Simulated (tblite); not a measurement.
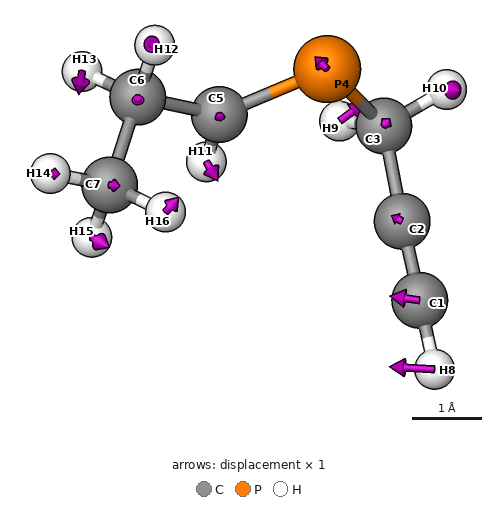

A relaxation of C6H9P. The starting structure is drawn; purple arrows show the displacements, at their true length. The two geometries are superimposed by the best rigid fit.

The picture is a ball-and-stick view, seen at a tilt.

The calculation used GFN2-xTB geometry optimisation, gas phase in tblite. 

Which element moves most?

Answer. Hydrogen: up to 0.70 Å, against 0.47 Å for carbon.

Describe the change and its energy.

Answer. The atom that moves furthest after the best rigid fit is H8 (0.70 Å). Largest moves by element: H 0.70 Å, C 0.47 Å, P 0.30 Å. Among the contacts that change: P4–C5 1.717 → 1.671 Å, C5–H11 1.110 → 1.084 Å, C5–C6 1.512 → 1.491 Å, C7–H16 1.109 → 1.088 Å. Among the angles between lasting bonds that change: P4–C5–C6 128.4° → 123.2°, P4–C5–H11 116.7° → 121.0°, C2–C3–P4 109.4° → 112.5°. Among other motions, groups turn about C3–P4 by about 30°. The energy falls by 0.135 eV in 124 geometry steps.
